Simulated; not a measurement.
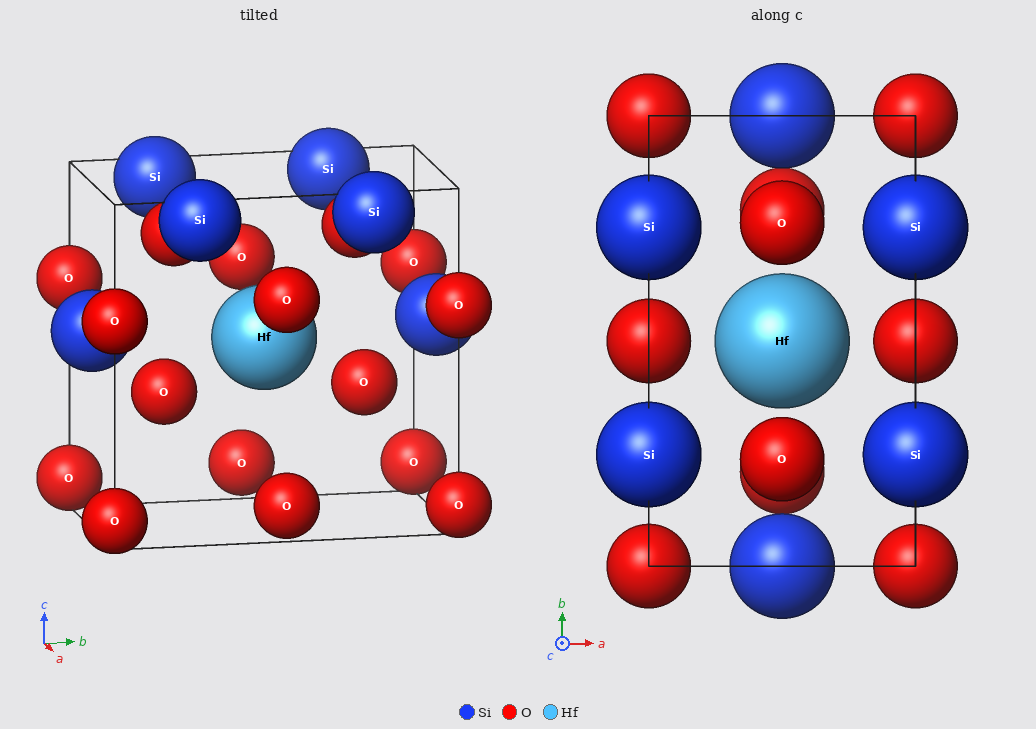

Spheres-only representation of a periodic structure, projected slightly off an axis and along the c axis. The conventional unit cell is outlined; an atom on or near a face, edge or corner is repeated at each equivalent position.

HfSi$_{3}$O$_{8}$, space group Pmm2 (No. 25), a = 3.44 Å, b = 5.81 Å, c = 5.82 Å, α = 90.00°, β = 90.00°, γ = 90.00°.

Results below were computed with an electronic-structure code, difference of finished runs, DFT, PBE0, plane waves, PAW; the settings were a basis cut at 420 eV.

Is the electronic structure metallic or gapped?

An insulator at this level, with a gap of 6.43 eV.

Starting structure: a structure type filled with these elements by a generator (whether the compound takes this form wasn't checked). Earlier steps of the study may have refined or changed the cell and positions. It was run through an electronic-structure code as a DFT input.
